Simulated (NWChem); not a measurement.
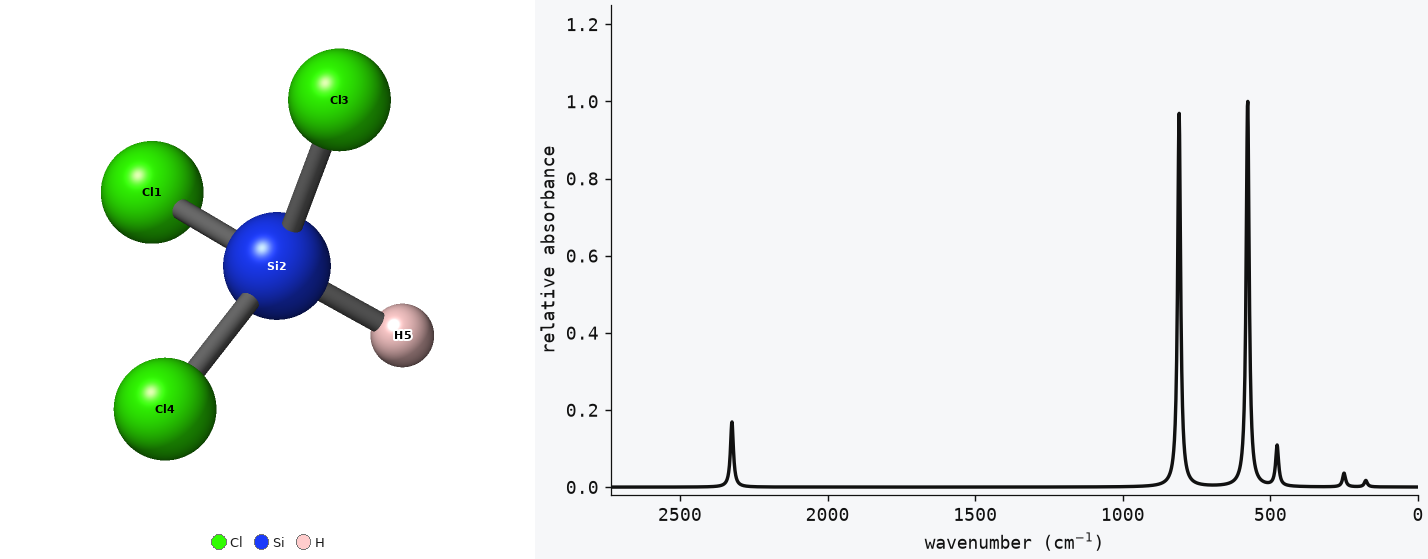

Infrared spectrum of SiHCl₃, SMILES Cl[SiH](Cl)Cl. Unscaled harmonic wavenumbers and double-harmonic intensities, B3LYP/6-311G(d,p) with NWChem 7.3.0, at a geometry relaxed at this level, isolated molecule. Modes within 2 cm⁻¹ of each other count as one line, with their intensities summed. Lorentzian lines of 12 cm⁻¹ full width. Close modes add up in the curve.

Which lines are the most intense?

Answer. 577.0 cm⁻¹ (331.0 km/mol), 809.2 cm⁻¹ (319.8 km/mol) and 2323.9 cm⁻¹ (55.8 km/mol).

List the modes.

Answer.
| cm⁻¹ | km/mol |
| --- | --- |
| 176.8 (×2) | 5.5 |
| 250.5 | 11.8 |
| 477.2 | 34.7 |
| 577.0 (×2) | 331.0 |
| 809.2 (×2) | 319.8 |
| 2323.9 | 55.8 |

Time and hardware: the NWChem run behind this (5 atoms in its input) needed 2.6 min (wall time) on one thread of Intel Xeon at 2.6 GHz (Ice Lake). The host was shared with other jobs, which can slow a run.
